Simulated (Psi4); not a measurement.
# Run report: Si2H4F2, geometry relaxation (part 1 of 2)

The run: geometry relaxation of Si2H4F2, SMILES F[SiH](F)[SiH3]. Method and program: B3LYP/6-31+G*, RKS (Psi4 1.11).

The geometry comes from this level: PBE0-D4/def2-TZVP.

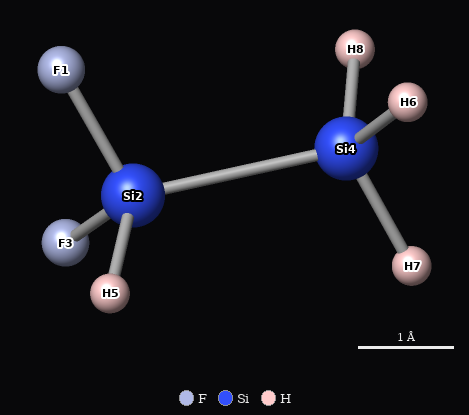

Fig. 1: The starting structure (ball-and-stick view, seen at a tilt; atoms are numbered from 1 in the order of the input). Bond lengths as drawn: F–Si 1.59 Å, H–Si 1.48 to 1.49 Å and Si–Si 2.34 Å.

The input (run_ase.py)
```python
import numpy as np
from ase.calculators.psi4 import Psi4
from ase import Atoms
from ase.optimize import LBFGS

atoms = Atoms(['F', 'Si', 'F', 'Si', 'H', 'H', 'H', 'H'], positions=[
    [0.971900, -1.046400, 1.729500],
    [1.061800, -0.320500, 0.314000],
    [1.618700, -1.392500, -0.725000],
    [-1.075200, 0.372800, -0.346900],
    [2.081000, 0.748800, 0.431800],
    [-1.595200, 1.352300, 0.642900],
    [-0.983200, 1.025300, -1.679300],
    [-1.987700, -0.796800, -0.422700],
])
calc = Psi4(atoms=atoms, method='b3lyp', basis='6-31+G*', memory='1600MB', num_threads=1, charge=0, multiplicity=1, label='calc')
atoms.calc = calc

opt = LBFGS(atoms)
done = opt.run(fmax=0.02, steps=40)
print('converged:', done)
for s, p in zip(atoms.symbols, atoms.positions):
    print(f'{s:2s} {p[0]:12.6f} {p[1]:12.6f} {p[2]:12.6f}')
```

Machine: 1 thread of Intel Xeon (Granite Rapids), 32 GiB of memory available, shared host.

Launched with:
```bash
python run_ase.py
```

Log
```
gradient() will perform analytic gradient computation.

   => Loading Basis Set <=

    Name: 6-31+G*
    Role: ORBITAL
    Keyword: BASIS

         ---------------------------------------------------------
                                   SCF
                              RKS Reference
                        1 Threads,   1525 MiB Core
         ---------------------------------------------------------

  ==> Geometry <==

    Molecular point group: c1
    Full point group: C1

    Geometry (in Angstrom), charge = 0, multiplicity = 1:

       Center              X                  Y                   Z               Mass
    ------------   -----------------  -----------------  -----------------  -----------------
         F            0.501616301463    -0.618972515659     1.581689892448    18.998403162730
         SI           0.587990527024     0.122007888368     0.137737636964    27.976926534650
         F            1.160697573886    -0.971612048739    -0.919386300961    18.998403162730
         SI          -1.558424619115     0.811225635598    -0.525040579925    27.976926534650
         H            1.615431169284     1.181267168476     0.259134928216     1.007825032230
         H           -2.078047469350     1.791689884545     0.464940757398     1.007825032230
         H           -1.465912798924     1.464625948791    -1.857667083567     1.007825032230
         H           -2.468609039095    -0.359929691213    -0.600007797791     1.007825032230

  Running in c1 symmetry.

  Rotational constants: A =      0.20685  B =      0.09236  C =      0.07131 [cm^-1]
  Rotational constants: A =   6201.28347  B =   2768.77853  C =   2137.70843 [MHz]
  Nuclear repulsion =  224.694353892807669

  Charge       = 0
  Multiplicity = 1
  Electrons    = 50
  Nalpha       = 25
  Nbeta        = 25

  ==> Algorithm <==

  SCF Algorithm Type is DF.
  DIIS enabled.
  MOM disabled.
  Fractional occupation disabled.
  Guess Type is SAD.
  Energy threshold   = 1.00e-08
  Density threshold  = 1.00e-08
  Integral threshold = 1.00e-12

  ==> Primary Basis <==

  Basis Set: 6-31+G*
    Blend: 6-31+G*
    Number of shells: 44
    Number of basis functions: 92
    Number of Cartesian functions: 92
    Spherical Harmonics?: false
    Max angular momentum: 2

  ==> DFT Potential <==

   => LibXC <=

    Version 7.1.2

   => Composite Functional: B3LYP <=

    B3LYP Hyb-GGA Exchange-Correlation Functional

    Deriv               =              1
    GGA                 =           TRUE
    Meta                =          FALSE

    Exchange Hybrid     =           TRUE
    MP2 Hybrid          =          FALSE

   => Exchange Functionals <=

    0.0800   Slater exchange
    0.7200         Becke 88

   => Exact (HF) Exchange <=

    0.2000               HF

   => Correlation Functionals <=

    0.1900   Vosko, Wilk & Nusair (VWN5_RPA)
    0.8100   Lee, Yang & Parr

   => LibXC Density Thresholds  <==

    XC_HYB_GGA_XC_B3LYP:  1.00E-15

   => Molecular Quadrature <=

    Radial Scheme          =       TREUTLER
    Pruning Scheme         =           NONE
    Nuclear Scheme         =       TREUTLER

    Blocking Scheme        =         OCTREE
    BS radius alpha        =              1
    Pruning alpha          =              1
    Radial Points          =             75
    Spherical Points       =            302
    Total Points           =         174799
    Total Blocks           =           1357
    Max Points             =            256
    Max Functions          =             90
    Weights Tolerance      =       1.00E-15

   => Loading Basis Set <=

    Name: (6-31+G* AUX)
    Role: JKFIT
    Keyword: DF_BASIS_SCF

  ==> Integral Setup <==

  DFHelper Memory: AOs need 0.042 GiB; user supplied 0.749 GiB.
  SCF_SUBTYPE=INCORE selected. In-core MEM_DF algorithm will be used.
  Using in-core AOs.

  ==> MemDFJK: Density-Fitted J/K Matrices <==

    J tasked:                   Yes
    K tasked:                   Yes
    wK tasked:                   No
    Memory [MiB]:               767
    Algorithm:                 Core
    Schwarz Cutoff:           1E-12
    Mask sparsity (%):       0.9688
    Fitting Condition:        1E-10

   => Auxiliary Basis Set <=

  Basis Set: (6-31+G* AUX)
    Blend: HEAVY-AUG-CC-PVDZ-JKFIT
    Number of shells: 172
    Number of basis functions: 602
    Number of Cartesian functions: 602
    Spherical Harmonics?: false
    Max angular momentum: 3

  Cached 100.0% of DFT collocation blocks in 0.368 [GiB].

  Minimum eigenvalue in the overlap matrix is 8.8856089995E-04.
  Reciprocal condition number of the overlap matrix is 1.0735244647E-04.
    Using symmetric orthogonalization.

  ==> Pre-Iterations <==

  SCF Guess: Superposition of Atomic Densities via on-the-fly atomic UHF (no occupation information).

   -------------------------
    Irrep   Nso     Nmo
   -------------------------
     A         92      92
   -------------------------
    Total      92      92
   -------------------------

  ==> Iterations <==

                           Total Energy        Delta E     RMS |[F,P]|

   @DF-RKS iter SAD:  -780.53272917054596   -7.80533e+02   0.00000e+00
   @DF-RKS iter   1:  -781.08677839960251   -5.54049e-01   6.19688e-03 ADIIS/DIIS
   @DF-RKS iter   2:  -780.94428377227132    1.42495e-01   9.90645e-03 ADIIS/DIIS
   @DF-RKS iter   3:  -781.20533920886623   -2.61055e-01   7.68523e-04 ADIIS/DIIS
   @DF-RKS iter   4:  -781.20834385139960   -3.00464e-03   1.26680e-04 ADIIS/DIIS
   @DF-RKS iter   5:  -781.20843349755933   -8.96462e-05   2.18130e-05 DIIS
   @DF-RKS iter   6:  -781.20843577088885   -2.27333e-06   3.15566e-06 DIIS
   @DF-RKS iter   7:  -781.20843581847873   -4.75899e-08   5.02625e-07 DIIS
   @DF-RKS iter   8:  -781.20843582025509   -1.77636e-09   1.20289e-07 DIIS
   @DF-RKS iter   9:  -781.20843582034763   -9.25411e-11   1.67098e-08 DIIS
   @DF-RKS iter  10:  -781.20843582034718    4.54747e-13   4.61472e-09 DIIS
  Energy and wave function converged.

  ==> Post-Iterations <==

   Electrons on quadrature grid:
      Ntotal   =   50.0000091045 ; deviation = 9.104e-06

    Orbital Energies [Eh]
    ---------------------

    Doubly Occupied:

       1A    -66.226552     2A    -66.146997     3A    -24.716879
       4A    -24.716874     5A     -5.365362     6A     -5.300523
       7A     -3.726638     8A     -3.724663     9A     -3.721808
      10A     -3.658797    11A     -3.658592    12A     -3.658505
      13A     -1.208536    14A     -1.192346    15A     -0.596493
      16A     -0.549792    17A     -0.501666    18A     -0.480460
      19A     -0.466435    20A     -0.440326    21A     -0.429106
      22A     -0.409055    23A     -0.374172    24A     -0.374169
      25A     -0.315072

    Virtual:

      26A     -0.025392    27A     -0.022442    28A     -0.005792
      29A      0.000571    30A      0.031227    31A      0.037986
      32A      0.040152    33A      0.050430    34A      0.054107
      35A      0.074042    36A      0.085278    37A      0.091980
      38A      0.105774    39A      0.145176    40A      0.165095
      41A      0.232541    42A      0.234333    43A      0.267309
      44A      0.290874    45A      0.295786    46A      0.307757
      47A      0.312668    48A      0.324358    49A      0.337565
      50A      0.340392    51A      0.348999    52A      0.361872
      53A      0.368168    54A      0.440670    55A      0.467350
      56A      0.505709    57A      0.530390    58A      0.586380
      59A      0.622325    60A      0.670207    61A      0.672539
      62A      0.674246    63A      0.691242    64A      0.745961
      65A      0.906426    66A      0.945358    67A      1.105792
      68A      1.137158    69A      1.142334    70A      1.169393
      71A      1.510504    72A      1.519839    73A      1.547790
      74A      1.579341    75A      1.582852    76A      1.617286
      77A      1.812192    78A      1.814063    79A      1.826495
      80A      1.832863    81A      1.847127    82A      1.976022
      83A      2.004354    84A      2.032155    85A      2.065826
      86A      2.188425    87A      2.734118    88A      2.870602
      89A      2.897837    90A      2.958784    91A      5.333764
      92A      5.727000

    Final Occupation by Irrep:
              A
    DOCC [    25 ]
    NA   [    25 ]
    NB   [    25 ]

  @DF-RKS Final Energy:  -781.20843582034718

   => Energetics <=

    Nuclear Repulsion Energy =            224.6943538928076691
    One-Electron Energy =               -1530.8476783718579100
    Two-Electron Energy =                 576.8146607939639807
    DFT Exchange-Correlation Energy =     -51.8697721352608312
    Empirical Dispersion Energy =           0.0000000000000000
    VV10 Nonlocal Energy =                  0.0000000000000000
    Total Energy =                       -781.2084358203471766

Computation Completed

Properties will be evaluated at   0.000000,   0.000000,   0.000000 [a0]

Properties computed using the SCF density matrix

 Multipole Moments:

 ------------------------------------------------------------------------------------
     Multipole            Electronic (a.u.)      Nuclear  (a.u.)        Total (a.u.)
 ------------------------------------------------------------------------------------

 L = 1.  Multiply by 2.5417464519 to convert [e a0] to [Debye]
 Dipole X            :          5.3272996           -5.7114904           -0.3841908
 Dipole Y            :         -4.6208922            5.3435059            0.7226138
 Dipole Z            :          2.0552969           -2.2584269           -0.2031300
 Magnitude           :                                                    0.8432289

 ------------------------------------------------------------------------------------

	total time  =          3 seconds =       0.05 minutes

         ------------------------------------------------------------
                                   SCF GRAD
         ------------------------------------------------------------

  ==> Geometry <==

    Molecular point group: c1
    Full point group: C1

    Geometry (in Angstrom), charge = 0, multiplicity = 1:

       Center              X                  Y                   Z               Mass
    ------------   -----------------  -----------------  -----------------  -----------------
         F            0.501616301463    -0.618972515659     1.581689892448    18.998403162730
         SI           0.587990527024     0.122007888368     0.137737636964    27.976926534650
         F            1.160697573886    -0.971612048739    -0.919386300961    18.998403162730
         SI          -1.558424619115     0.811225635598    -0.525040579925    27.976926534650
         H            1.615431169284     1.181267168476     0.259134928216     1.007825032230
         H           -2.078047469350     1.791689884545     0.464940757398     1.007825032230
         H           -1.465912798924     1.464625948791    -1.857667083567     1.007825032230
         H           -2.468609039095    -0.359929691213    -0.600007797791     1.007825032230

  Nuclear repulsion =  224.694353892807669

  ==> Basis Set <==

  Basis Set: 6-31+G*
    Blend: 6-31+G*
    Number of shells: 44
    Number of basis functions: 92
    Number of Cartesian functions: 92
    Spherical Harmonics?: false
    Max angular momentum: 2

  ==> DFJKGrad: Density-Fitted SCF Gradients <==

    Gradient:                    1
    J tasked:                  Yes
    K tasked:                  Yes
    wK tasked:                  No
    Integrals threads:           1
    Memory [MiB]:             1144
    Schwarz Cutoff:          1E-12
    Fitting Condition:       1E-10

   => Auxiliary Basis Set <=
```

Run time: the Psi4 run behind this (8 atoms in its input) needed 53 s of wall time on one thread of Intel Xeon 6975P-C (Granite Rapids). The machine was shared with other jobs, which can slow a run.
